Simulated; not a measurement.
## Molecular dynamics of CH₈InN (part 2 of 2)

Continued. System: CH₈InN, SMILES C[NH2+][InH3-]. Method: UKS PBE/def2-SVP. The geometry comes from this level: PBE0-D4/def2-TZVP.

Geometry of the input (Å):
```
C  1.2092  -0.8375  0.1211
N  0.5016  0.3997  0.4609
In -1.6669  0.5385  -0.5001
H  1.3035  -0.9046  -0.9628
H  2.2048  -0.8961  0.5701
H  0.6165  -1.6880  0.4579
H  1.0270  1.2092  0.1507
H  0.3974  0.4883  1.4654
H  -1.1392  0.4396  -2.1530
H  -2.2909  -0.8957  0.2576
H  -2.0975  2.0894  0.1531
```

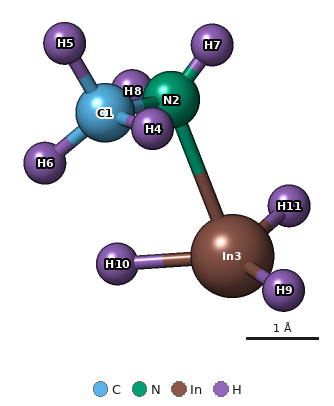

Figure 1. The geometry at step 18 of the log (ball-and-stick view, seen at a tilt; atoms are numbered from 1 in the order of the input).

**Trajectory as extended XYZ, continued**
```
11
Properties=species:S:1:pos:R:3:forces:R:3 step=7 time_fs=7.0 energy=-7823.94592 temperature=290.4
C     1.1942   -0.8075    0.1045    0.4897  -2.9332   0.6801
N     0.5233    0.4067    0.4794   -1.7506  -1.7482  -1.1821
In   -1.6682    0.5357   -0.5059    0.0705   0.5320   0.6325
H     1.1638   -1.0360   -1.0258    0.9741   1.0375   1.0226
H     2.2335   -0.8979    0.7339   -1.8456  -0.2905  -1.9028
H     0.5009   -1.7325    0.3435    1.0818   1.4200   0.4632
H     1.0666    1.1864    0.2955    1.6323   2.5007  -0.6977
H     0.3063    0.4277    1.4477   -0.3517  -0.0492   1.6224
H    -1.1004    0.4401   -2.2554   -0.4110  -0.0158   0.7875
H    -2.1024   -0.8712    0.6259    0.0124   0.4760  -0.7227
H    -2.0229    2.1996    0.3726    0.0980  -0.9294  -0.7030
11
Properties=species:S:1:pos:R:3:forces:R:3 step=8 time_fs=8.0 energy=-7823.91456 temperature=272.5
C     1.1905   -0.8081    0.1023    0.6187  -2.8984   0.8218
N     0.5250    0.4101    0.4818   -2.0179  -2.5000  -1.5891
In   -1.6684    0.5354   -0.5066    0.1075   0.5111   0.7450
H     1.1799   -1.0222   -1.0278    0.8476   0.9389   1.0118
H     2.2396   -0.9148    0.7263   -1.9661  -0.1813  -1.8757
H     0.4927   -1.7276    0.3573    1.1301   1.4464   0.2980
H     1.0666    1.1788    0.3214    2.1696   3.2082  -0.8412
H     0.2970    0.4182    1.4366   -0.5313  -0.0847   2.1778
H    -1.1084    0.4401   -2.2431   -0.3949  -0.0297   0.6949
H    -2.0744   -0.8528    0.6577   -0.0239   0.4375  -0.7499
H    -2.0079    2.1830    0.3813    0.0605  -0.8482  -0.6935
11
Properties=species:S:1:pos:R:3:forces:R:3 step=10 time_fs=10.0 energy=-7824.48379 temperature=730.6
C     1.1847   -0.8158    0.1000    0.6114  -1.6434   0.9145
N     0.5249    0.4126    0.4834   -0.1550   0.5759  -0.3981
In   -1.6687    0.5351   -0.5078    0.2034   0.4097   0.9696
H     1.2348   -0.9693   -1.0055    0.4666   0.5168   0.2469
H     2.1974   -0.9529    0.6598   -1.0752  -0.0327  -1.0687
H     0.5070   -1.6790    0.3923    0.5116   0.5613   0.1027
H     1.1205    1.2432    0.3522   -0.0671  -0.0639  -0.0923
H     0.2646    0.3970    1.4712   -0.0104   0.0022   0.2852
H    -1.1353    0.4390   -2.2001   -0.3037  -0.0705   0.3094
H    -2.0195   -0.8041    0.6999   -0.1273   0.2495  -0.7007
H    -1.9766    2.1268    0.3794   -0.0544  -0.5049  -0.5684
11
Properties=species:S:1:pos:R:3:forces:R:3 step=12 time_fs=12.0 energy=-7824.34744 temperature=626.2
C     1.1806   -0.8285    0.1003   -0.6223   0.9740  -0.2140
N     0.5241    0.4163    0.4840    0.9344   2.2982   1.2046
In   -1.6690    0.5348   -0.5086    0.2848   0.1717   1.1174
H     1.3073   -0.8967   -0.9745   -0.0317   0.0172  -0.8007
H     2.1195   -0.9931    0.5554    1.8778  -0.1620   0.8903
H     0.5385   -1.6115    0.4322   -0.9237  -1.2724   0.1964
H     1.1756    1.3105    0.3779   -1.5052  -2.1421   0.2497
H     0.2317    0.3762    1.5178    0.5901   0.1942  -1.5504
H    -1.1737    0.4351   -2.1458   -0.1386  -0.1310  -0.3184
H    -1.9695   -0.7461    0.7156   -0.2501  -0.0686  -0.5064
H    -1.9475    2.0519    0.3562   -0.2155   0.1207  -0.2685
11
Properties=species:S:1:pos:R:3:forces:R:3 step=13 time_fs=13.0 energy=-7824.12935 temperature=453.5
C     1.1781   -0.8342    0.1005   -1.3559   1.9921  -0.9454
N     0.5246    0.4204    0.4853    1.1165   2.2017   1.4538
In   -1.6691    0.5347   -0.5089    0.3143  -0.0066   1.1121
H     1.3444   -0.8589   -0.9683   -0.3203  -0.1901  -0.9491
H     2.0993   -1.0149    0.5107    3.2047  -0.2783   1.7123
H     0.5446   -1.5914    0.4546   -1.3857  -1.8414   0.1726
H     1.1837    1.3167    0.3940   -1.5666  -2.2359   0.2307
H     0.2226    0.3681    1.5221    0.6536   0.2573  -1.7027
H    -1.1953    0.4315   -2.1216   -0.0450  -0.1655  -0.6661
H    -1.9478   -0.7173    0.7156   -0.3115  -0.2613  -0.3612
H    -1.9356    2.0144    0.3398   -0.3041   0.5280  -0.0570
11
Properties=species:S:1:pos:R:3:forces:R:3 step=15 time_fs=15.0 energy=-7824.21086 temperature=501.8
C     1.1701   -0.8408    0.0986   -0.0279   1.3795  -0.5237
N     0.5277    0.4326    0.4908    0.7348   0.3366   0.6668
In   -1.6692    0.5346   -0.5092    0.3750  -0.3489   0.8587
H     1.4067   -0.7906   -0.9812   -0.8683  -0.5403  -0.3008
H     2.1487   -1.0657    0.4711    1.3705   0.1711   1.2527
H     0.5184   -1.6029    0.5017   -0.6139  -0.9963  -0.5911
H     1.1582    1.2692    0.4317   -0.4239  -0.6732  -0.0468
H     0.2220    0.3594    1.4852    0.2341   0.2263  -0.4882
H    -1.2392    0.4191   -2.0951    0.0868  -0.2199  -1.1552
H    -1.9137   -0.6689    0.7069   -0.4149  -0.6459  -0.0311
H    -1.9213    1.9587    0.3077   -0.4524   1.3110   0.3589
11
Properties=species:S:1:pos:R:3:forces:R:3 step=17 time_fs=17.0 energy=-7823.90090 temperature=256.7
C     1.1619   -0.8431    0.0950    1.6967  -0.0752   0.3374
N     0.5326    0.4453    0.4979   -0.8918  -3.2848  -1.2771
In   -1.6692    0.5343   -0.5093    0.4304  -0.3259   0.4086
H     1.4365   -0.7428   -1.0052   -1.1292  -0.7956   0.5541
H     2.2495   -1.1098    0.4788   -1.5578   0.7786   0.2557
H     0.4697   -1.6513    0.5263    0.6985   0.5156  -1.3888
H     1.1215    1.2022    0.4674    2.2581   2.7911  -0.3991
H     0.2290    0.3587    1.4332   -0.6418  -0.0296   1.8791
H    -1.2801    0.3985   -2.1113    0.0699  -0.2118  -1.0292
H    -1.8954   -0.6449    0.6967   -0.4592  -0.8795   0.2053
H    -1.9240    1.9517    0.2884   -0.4738   1.5172   0.4541
11
Properties=species:S:1:pos:R:3:forces:R:3 step=18 time_fs=18.0 energy=-7823.82417 temperature=196.4
C     1.1596   -0.8441    0.0935    1.9845  -0.3764   0.5280
N     0.5345    0.4489    0.5005   -0.8421  -3.4176  -1.5255
In   -1.6691    0.5341   -0.5092    0.4337  -0.1300   0.2291
H     1.4356   -0.7297   -1.0110   -1.1073  -0.8514   0.7228
H     2.2832   -1.1218    0.4884   -2.2028   0.8846  -0.0019
H     0.4526   -1.6713    0.5202    1.0221   0.9215  -1.5000
H     1.1293    1.2008    0.4802    2.3059   2.8029  -0.3871
H     0.2253    0.3586    1.4288   -0.7372  -0.0660   2.1168
H    -1.2995    0.3850   -2.1349    0.0181  -0.1779  -0.7442
H    -1.8928   -0.6451    0.6942   -0.4531  -0.8874   0.2333
H    -1.9322    1.9700    0.2853   -0.4217   1.2977   0.3287
11
Properties=species:S:1:pos:R:3:forces:R:3 step=20 time_fs=20.0 energy=-7824.19323 temperature=496.5
C     1.1598   -0.8471    0.0919    1.9849  -0.2501   0.7962
N     0.5370    0.4500    0.5030    0.8934  -0.3824   0.3098
In   -1.6689    0.5337   -0.5091    0.3648   0.3739   0.0941
H     1.4031   -0.7279   -1.0025   -0.7793  -0.7645   0.3645
H     2.2853   -1.1205    0.5060   -2.3497   0.8107  -0.2108
H     0.4485   -1.6836    0.4656    0.9293   0.9214  -1.1694
H     1.1986    1.2626    0.4957   -0.4235  -0.6279  -0.1716
H     0.1998    0.3575    1.4727    0.0982   0.1817   0.0060
H    -1.3383    0.3534   -2.2002   -0.0874  -0.0776  -0.0278
H    -1.9003   -0.6703    0.6953   -0.3877  -0.6735   0.0922
H    -1.9600    2.0404    0.2867   -0.2430   0.4883  -0.0833
11
Properties=species:S:1:pos:R:3:forces:R:3 step=22 time_fs=22.0 energy=-7824.35910 temperature=643.2
C     1.1663   -0.8506    0.0927    1.1356   0.9879   0.6402
N     0.5417    0.4497    0.5061    1.2572   0.9799   1.6345
In   -1.6685    0.5334   -0.5089    0.2163   0.6904   0.1707
H     1.3413   -0.7548   -0.9816   -0.2017  -0.4309  -0.5948
H     2.2009   -1.0889    0.5167   -0.8621   0.3559   0.0989
H     0.4775   -1.6633    0.3676   -0.1392  -0.1532  -0.2661
H     1.2569    1.3069    0.5044   -1.7205  -2.1694  -0.0716
H     0.1773    0.3628    1.5193    0.7678   0.3003  -1.5557
H    -1.3803    0.3188   -2.2670   -0.1270   0.0208   0.5547
H    -1.9226   -0.7209    0.6996   -0.2703  -0.2781  -0.1885
H    -1.9972    2.1298    0.2852   -0.0562  -0.3037  -0.4224
11
Properties=species:S:1:pos:R:3:forces:R:3 step=23 time_fs=23.0 energy=-7824.35051 temperature=636.7
C     1.1712   -0.8515    0.0940   -0.0782   1.9377  -0.0069
N     0.5453    0.4504    0.5093    1.0584   0.9102   1.5894
In   -1.6683    0.5333   -0.5088    0.1225   0.7467   0.2317
H     1.3060   -0.7754   -0.9774    0.1085  -0.2216  -0.9083
H     2.1414   -1.0666    0.5222    0.8024  -0.0742   0.6389
H     0.4932   -1.6522    0.3122   -0.8295  -0.8592   0.2244
H     1.2632    1.3001    0.5075   -1.6866  -2.0883  -0.0715
H     0.1759    0.3697    1.5228    0.8034   0.2556  -1.5987
H    -1.4031    0.3015   -2.2937   -0.1184   0.0604   0.7462
H    -1.9379   -0.7512    0.6998   -0.2047  -0.0714  -0.3241
H    -2.0170    2.1719    0.2790    0.0223  -0.5957  -0.5211
11
Properties=species:S:1:pos:R:3:forces:R:3 step=25 time_fs=25.0 energy=-7824.25285 temperature=558.6
C     1.1793   -0.8481    0.0957   -2.9518   2.4518  -1.7579
N     0.5545    0.4533    0.5185   -0.1556  -0.8126   0.0977
In   -1.6678    0.5334   -0.5085   -0.0945   0.7258   0.3331
H     1.2413   -0.8210   -0.9947    0.6874   0.1811  -0.5356
H     2.0633   -1.0286    0.5585    3.4818  -0.8145   1.6196
H     0.4969   -1.6582    0.2112   -1.0821  -1.0105   0.8004
H     1.2321    1.2324    0.5115   -0.1286  -0.1556  -0.1817
H     0.1945    0.3898    1.4883    0.2366   0.0000  -0.1984
H    -1.4521    0.2689   -2.3247   -0.0589   0.1156   0.9317
H    -1.9739   -0.8122    0.6897   -0.0785   0.2808  -0.5155
H    -2.0555    2.2372    0.2512    0.1443  -0.9618  -0.5935
11
Properties=species:S:1:pos:R:3:forces:R:3 step=27 time_fs=27.0 energy=-7824.12396 temperature=453.8
C     1.1792   -0.8375    0.0925   -1.4793   0.2461  -0.8912
N     0.5630    0.4536    0.5278   -2.0826  -3.5181  -2.1610
In   -1.6674    0.5337   -0.5081   -0.3175   0.6222   0.4008
H     1.2022   -0.8599   -1.0312    1.0671   0.5235   0.3974
H     2.1009   -1.0184    0.6479    0.6087  -0.4673  -0.2164
H     0.4630   -1.6987    0.1400    0.0734   0.3876   1.0480
H     1.2006    1.1636    0.5081    2.5269   2.9424  -0.3980
H     0.2209    0.4099    1.4492   -0.6783  -0.2939   2.0577
H    -1.5033    0.2406   -2.3206    0.0345   0.1359   0.8730
H    -2.0130   -0.8630    0.6602    0.0271   0.5043  -0.5681
H    -2.0886    2.2663    0.2009    0.2201  -1.0826  -0.5421
11
Properties=species:S:1:pos:R:3:forces:R:3 step=28 time_fs=28.0 energy=-7824.09643 temperature=430.8
C     1.1769   -0.8314    0.0895   -0.5093  -0.7898  -0.2131
N     0.5654    0.4505    0.5305   -1.6558  -2.7923  -2.2305
In   -1.6673    0.5340   -0.5078   -0.4072   0.5536   0.4344
H     1.1973   -0.8726   -1.0460    1.1364   0.6472   0.7193
H     2.1372   -1.0212    0.6952   -0.8396  -0.2513  -1.1901
H     0.4441   -1.7170    0.1189    0.5459   0.9449   1.1139
H     1.2160    1.1653    0.5012    1.9687   2.3674  -0.3799
H     0.2263    0.4162    1.4545   -0.6312  -0.3115   2.0142
H    -1.5287    0.2284   -2.3057    0.0865   0.1302   0.7514
H    -2.0324   -0.8816    0.6373    0.0668   0.5587  -0.5410
H    -2.1022    2.2655    0.1677    0.2389  -1.0571  -0.4786
11
Properties=species:S:1:pos:R:3:forces:R:3 step=30 time_fs=30.0 energy=-7824.11322 temperature=447.1
C     1.1716   -0.8215    0.0835    0.5220  -1.8419   0.6516
N     0.5676    0.4398    0.5320    0.2084   0.6984  -0.3527
In   -1.6670    0.5346   -0.5072   -0.5016   0.3746   0.5286
H     1.2200   -0.8788   -1.0534    1.0557   0.7468   0.8255
H     2.1781   -1.0328    0.7502   -1.9787  -0.0420  -1.9963
H     0.4244   -1.7236    0.1086    0.8656   1.2874   1.0624
H     1.2877    1.2204    0.4778   -1.0511  -0.8374  -0.0274
H     0.2232    0.4206    1.5128    0.3464  -0.2014  -0.3404
H    -1.5766    0.2074   -2.2560    0.1935   0.0771   0.3157
H    -2.0692   -0.9027    0.5764    0.1151   0.5454  -0.3882
H    -2.1226    2.2343    0.0882    0.2246  -0.8069  -0.2788
```

**Key numbers**

```json
{"quantity": "outcome", "value": "finished"}
{"quantity": "mean temperature over the second half", "value": "472 K"}
{"quantity": "trajectory", "value": "30 steps, 30 fs"}
{"quantity": "ensemble", "value": "nvt_nose_hoover"}
{"quantity": "temperature in the input", "value": "1000 K"}
{"quantity": "time step", "value": "1 fs"}
{"quantity": "potential energy (last step)", "value": "−7824.1133 eV"}
{"quantity": "SCF solution under orbital rotations (last step)", "value": "stable"}
{"quantity": "largest force (length of the vector) (last step)", "value": "2.811 eV/Å"}
{"quantity": "dipole moment (last step)", "value": "4.70 D"}
{"quantity": "wall time", "value": "44 s (CPU time 2.7 min)"}
{"quantity": "peak memory", "value": "0.17 GiB"}
```

**Remarks**

So short a trajectory is not equilibrated. The mean temperature stays far from the 1000 K of the thermostat over the second half: the run isn't equilibrated.

Hardware: 4 threads of Arm Neoverse V1. The host was shared with other jobs. The program was a development build.
